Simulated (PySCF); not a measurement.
Run report: C$_{5}$H$_{10}$O$_{3}$, spin–spin coupling calculation

- system: C$_{5}$H$_{10}$O$_{3}$, SMILES CCCOC(=O)OC
- method: OLYP/cc-pVDZ indirect spin-spin coupling, non-relativistic, gas phase (PySCF 2.14.0)

The geometry comes from this level: GFN2-xTB. It belongs to a series of runs on one base structure; here: OLYP/cc-pVDZ; guess huckel. Figures and captions count atoms from 1; the log counts them from 0 in places.

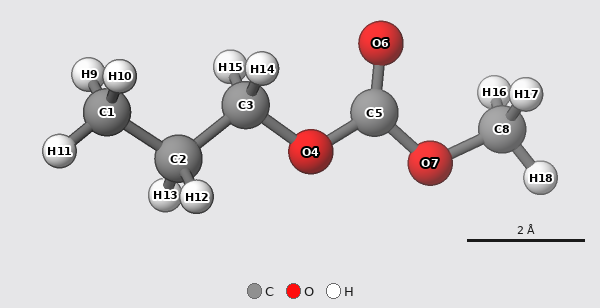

Figure 1. The structure (ball-and-stick view, seen at a tilt; atoms are numbered from 1 in the order of the input).

**The input**
```
{"job": {"kind": "j", "xc": "OLYP", "basis": "cc-pVDZ", "scf": {"guess": "huckel"}}, "charge": 0, "multiplicity": 1}
C     -3.277309     0.412468    -0.170835
C     -2.041572    -0.280607     0.387848
C     -0.774998     0.265927    -0.253581
O      0.348819    -0.420056     0.305894
C      1.535946    -0.047698    -0.161662
O      1.728085     0.795079    -0.992336
O      2.485737    -0.763959     0.444345
C      3.817141    -0.469389     0.041130
H     -3.346794     0.261414    -1.245410
H     -3.235636     1.481758     0.022196
H     -4.175090     0.012579     0.292437
H     -1.981366    -0.131682     1.466595
H     -2.094717    -1.353766     0.200822
H     -0.667983     1.340114    -0.064940
H     -0.783227     0.112605    -1.338660
H      3.941445    -0.651963    -1.028101
H      4.057072     0.575110     0.249773
H      4.455687    -1.131617     0.619500
```

The first line tells a small driver script what to run in PySCF; the rest is the geometry in Å.

Hardware: 1 CPU thread, shared host.

Command:
```bash
OMP_NUM_THREADS=1 python <driver script> task.json out
```

**Output**
```
final grid: 143384 points
cycle   1  E = -410.4047681879  dE =  7.364e+00  |g| = 6.605e+00  |ddm| = 1.638e+01
cycle   2  E = -365.0670387589  dE =  4.534e+01  |g| = 9.097e+00  |ddm| = 4.698e+01
cycle   3  E = -327.0280585025  dE =  3.804e+01  |g| = 1.162e+01  |ddm| = 5.695e+01
cycle   4  E = -421.4767685474  dE = -9.445e+01  |g| = 1.700e+00  |ddm| = 3.623e+01
cycle   5  E = -420.7535139799  dE =  7.233e-01  |g| = 2.464e+00  |ddm| = 5.130e+00
cycle   6  E = -422.0420784525  dE = -1.289e+00  |g| = 5.851e-01  |ddm| = 3.207e+00
cycle   7  E = -422.0840655146  dE = -4.199e-02  |g| = 3.855e-01  |ddm| = 1.101e+00
cycle   8  E = -422.1111691167  dE = -2.710e-02  |g| = 1.165e-01  |ddm| = 5.105e-01
cycle   9  E = -422.1126900747  dE = -1.521e-03  |g| = 7.738e-02  |ddm| = 2.093e-01
cycle  10  E = -422.1138693553  dE = -1.179e-03  |g| = 1.892e-02  |ddm| = 1.024e-01
cycle  11  E = -422.1139413018  dE = -7.195e-05  |g| = 7.552e-03  |ddm| = 3.793e-02
cycle  12  E = -422.1139548574  dE = -1.356e-05  |g| = 8.772e-04  |ddm| = 1.241e-02
cycle  13  E = -422.1139550518  dE = -1.944e-07  |g| = 2.790e-04  |ddm| = 2.159e-03
cycle  14  E = -422.1139550700  dE = -1.823e-08  |g| = 5.181e-05  |ddm| = 5.705e-04
cycle  15  E = -422.1139550706  dE = -5.676e-10  |g| = 2.053e-05  |ddm| = 1.108e-04
converged SCF energy = -422.1139550706

Indirect spin-spin couplings (Hz)
  i      j    bonds     total        FC       PSO       DSO        SD
  0 C    1 C    1     44.471    44.563    -0.273     0.181         -
  0 C    2 C    2      2.399     2.448    -0.078     0.029         -
  0 C    3 O    3     -4.307    -4.419     0.086     0.026         -
  0 C    4 C    4      0.490     0.492     0.039    -0.042         -
  0 C    6 O    5     -0.357    -0.356    -0.025     0.024         -
  0 C    8 H    1    126.471   124.979     0.836     0.655         -
  0 C    9 H    1    126.504   125.013     0.836     0.655         -
  0 C   10 H    1    127.911   126.434     0.854     0.623         -
  0 C   11 H    2     -1.991    -1.968     0.182    -0.205         -
  0 C   12 H    2     -1.999    -1.976     0.182    -0.205         -
  0 C   13 H    3      1.145     1.100     0.003     0.043         -
  0 C   14 H    3      1.162     1.116     0.002     0.044         -
  1 C    2 C    1     50.714    51.322    -0.853     0.244         -
  1 C    3 O    2     -9.870    -9.936     0.097    -0.031         -
  1 C    4 C    3      3.946     3.941     0.060    -0.055         -
  1 C    8 H    2     -2.155    -2.175     0.187    -0.167         -
  1 C    9 H    2     -2.151    -2.170     0.187    -0.168         -
  1 C   10 H    2     -0.996    -0.995     0.182    -0.183         -
  1 C   11 H    1    134.331   132.858     0.553     0.920         -
  1 C   12 H    1    134.316   132.843     0.553     0.920         -
  1 C   13 H    2     -0.601    -0.534     0.009    -0.076         -
  1 C   14 H    2     -0.600    -0.533     0.009    -0.076         -
  2 C    3 O    1     12.708    13.646    -0.777    -0.162         -
  2 C    4 C    2     -1.050    -0.879    -0.203     0.031         -
  2 C    5 O    3     -1.450    -1.619     0.185    -0.016         -
  2 C    6 O    3     -1.592    -1.707     0.064     0.051         -
  2 C    7 C    4      0.381     0.415     0.043    -0.077         -
  2 C    8 H    3      2.144     2.047    -0.017     0.114         -
  2 C    9 H    3      2.111     2.015    -0.016     0.113         -
  2 C   10 H    3     11.395    11.475     0.292    -0.372         -
  2 C   11 H    2     -3.670    -3.570    -0.080    -0.019         -
  2 C   12 H    2     -3.677    -3.578    -0.080    -0.019         -
  2 C   13 H    1    144.151   143.360    -0.333     1.123         -
  2 C   14 H    1    144.191   143.400    -0.333     1.123         -
  2 C   15 H    5     -0.159    -0.079     0.141    -0.220         -
  2 C   16 H    5     -0.159    -0.080     0.141    -0.220         -
  3 O    4 C    1      5.873     1.081     5.015    -0.223         -
  3 O    7 C    3     -2.043    -2.160     0.061     0.057         -
  3 O    8 H    4      0.364     0.330    -0.058     0.092         -
  3 O    9 H    4      0.364     0.331    -0.058     0.092         -
  3 O   10 H    4     -1.407    -1.435    -0.097     0.125         -
  3 O   11 H    3     -0.998    -0.849    -0.036    -0.113         -
  3 O   12 H    3     -1.014    -0.865    -0.035    -0.114         -
  3 O   13 H    2     -1.295    -0.776    -0.535     0.016         -
  3 O   14 H    2     -1.292    -0.773    -0.535     0.016         -
  3 O   15 H    4      0.209     0.078    -0.044     0.175         -
  3 O   16 H    4      0.207     0.076    -0.045     0.175         -
  4 C    5 O    1     11.703     3.460     8.415    -0.172         -
  4 C    6 O    1      6.468     1.713     4.972    -0.218         -
  4 C    7 C    2     -1.364    -1.160    -0.211     0.007         -
  4 C   10 H    5      0.373     0.434     0.148    -0.209         -
  4 C   11 H    4     -0.266    -0.226     0.138    -0.177         -
  4 C   12 H    4     -0.263    -0.224     0.138    -0.177         -
  4 C   13 H    3      0.747     0.901    -0.313     0.160         -
  4 C   14 H    3      0.754     0.908    -0.314     0.160         -
  4 C   15 H    3      0.928     1.102    -0.264     0.089         -
  4 C   16 H    3      0.906     1.080    -0.262     0.088         -
  4 C   17 H    3      7.588     7.777     0.312    -0.501         -
  5 O    7 C    3     -1.464    -1.607     0.149    -0.005         -
  5 O   13 H    4     -0.172    -0.285     0.247    -0.134         -
  5 O   14 H    4     -0.177    -0.290     0.248    -0.134         -
  5 O   15 H    4     -0.198    -0.319     0.221    -0.100         -
  5 O   16 H    4     -0.204    -0.325     0.219    -0.098         -
  5 O   17 H    4     -0.195    -0.368    -0.079     0.252         -
  6 O    7 C    1     11.382    12.537    -1.022    -0.132         -
  6 O   13 H    4      0.192     0.065    -0.039     0.166         -
  6 O   14 H    4      0.194     0.066    -0.039     0.166         -
  6 O   15 H    2     -1.367    -0.755    -0.700     0.088         -
  6 O   16 H    2     -1.372    -0.760    -0.699     0.088         -
  6 O   17 H    2    -12.905   -12.281    -0.654     0.030         -
  7 C   13 H    5     -0.174    -0.090     0.152    -0.237         -
  7 C   14 H    5     -0.174    -0.090     0.153    -0.237         -
  7 C   15 H    1    139.232   138.507    -0.091     0.816         -
  7 C   16 H    1    139.232   138.506    -0.091     0.816         -
  7 C   17 H    1    134.369   133.644    -0.034     0.760         -
  8 H    9 H    2    -10.175    -9.668     2.097    -2.604         -
  8 H   10 H    2    -10.767   -10.213     2.162    -2.716         -
  8 H   11 H    3      9.686    10.602     1.924    -2.840         -
  8 H   12 H    3      2.065     2.143     0.412    -0.490         -
  8 H   14 H    4      0.465    -0.022    -0.980     1.467         -
  8 H   17 H    8     -0.166     0.000     0.381    -0.547         -
  9 H   10 H    2    -10.747   -10.191     2.164    -2.719         -
  9 H   11 H    3      2.092     2.169     0.409    -0.485         -
  9 H   12 H    3      9.685    10.601     1.923    -2.840         -
  9 H   13 H    4      0.462    -0.022    -0.974     1.458         -
  9 H   17 H    8     -0.166     0.000     0.381    -0.547         -
 10 H   11 H    3      2.198     2.294     0.406    -0.502         -
 10 H   12 H    3      2.232     2.325     0.402    -0.495         -
 10 H   13 H    4     -0.654    -0.260     1.021    -1.415         -
 10 H   14 H    4     -0.650    -0.257     1.019    -1.413         -
 10 H   15 H    8     -0.170    -0.006     0.389    -0.554         -
 10 H   16 H    8     -0.170    -0.006     0.389    -0.554         -
 10 H   17 H    8     -0.156     0.006     0.384    -0.546         -
 11 H   12 H    2    -10.702   -10.343     1.672    -2.032         -
 11 H   13 H    3      2.684     2.645     0.206    -0.167         -
 11 H   14 H    3      8.258     9.176     1.762    -2.680         -
 11 H   15 H    7     -0.241    -0.003     0.505    -0.742         -
 11 H   16 H    7     -0.168    -0.002     0.325    -0.491         -
 11 H   17 H    7     -0.178    -0.003     0.359    -0.535         -
 12 H   13 H    3      8.259     9.177     1.762    -2.681         -
 12 H   14 H    3      2.668     2.630     0.208    -0.170         -
 12 H   15 H    7     -0.169    -0.002     0.326    -0.492         -
 12 H   16 H    7     -0.241    -0.004     0.505    -0.742         -
 12 H   17 H    7     -0.178    -0.003     0.359    -0.534         -
 13 H   14 H    2     -9.055    -8.786     1.233    -1.501         -
 13 H   15 H    6     -0.201     0.094     0.593    -0.888         -
 13 H   17 H    6     -0.359    -0.015     0.706    -1.050         -
 14 H   16 H    6     -0.200     0.095     0.593    -0.889         -
 14 H   17 H    6     -0.359    -0.015     0.706    -1.050         -
 15 H   16 H    2     -8.729    -8.268     1.796    -2.256         -
 15 H   17 H    2     -7.942    -7.312     1.998    -2.629         -
 16 H   17 H    2     -7.940    -7.310     1.998    -2.628         -
```

**Results in brief**

| quantity | value |
| --- | --- |
| outcome | converged |
| total energy | −422.113955 hartree |
| HOMO | −6.03 eV |
| LUMO | 0.68 eV |
| dipole moment | 0.65 D |
| wall time | 31 s |
| peak memory | 0.58 GiB |

Settings chosen away from the usual ones: OLYP/cc-pVDZ; guess huckel.

Hardware used: one thread of Arm Neoverse V2. The machine was shared with other jobs.
